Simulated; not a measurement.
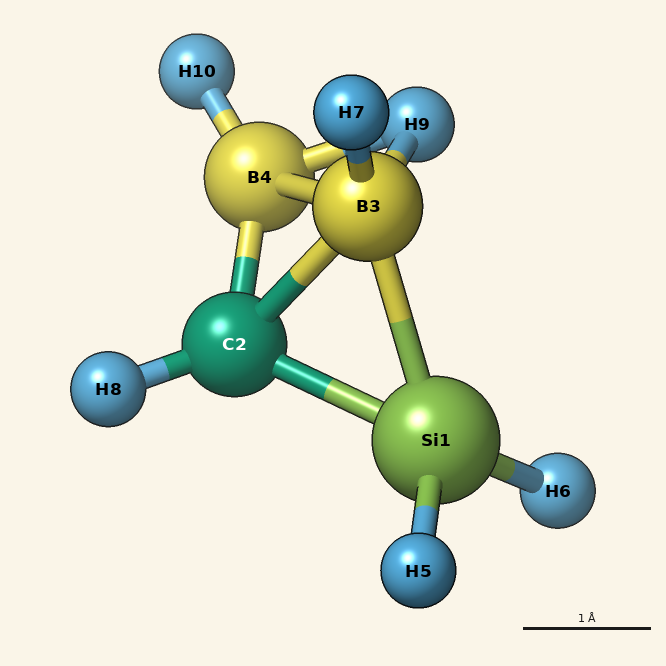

Computed geometry: PBE0-D4/def2-TZVP optimisation. No frequency run is at hand to confirm it as a minimum.

Estimate the angles Si1–C2–B3, Si1–C2–B4, Si1–C2–H8, Si1–B3–H7, C2–Si1–B3, C2–B4–B3, C2–B4–H10, B3–Si1–H5, B3–C2–B4, B3–B4–H10, B4–C2–H8, B4–B3–H7.

```csv
angle,degrees
Si1–C2–B3,65.2
Si1–C2–B4,112.3
Si1–C2–H8,125.5
Si1–B3–H7,138.4
C2–Si1–B3,55.2
C2–B4–B3,66.5
C2–B4–H10,144.4
B3–Si1–H5,120.8
B3–C2–B4,64.3
B3–B4–H10,142.5
B4–C2–H8,120.8
B4–B3–H7,122.1
```

The PBE0-D4/def2-TZVP run behind this (10 atoms in its input) took 25 s of wall time on 2 threads of Intel Xeon Platinum 8223CL. The host was shared with other jobs. The program was a development build.
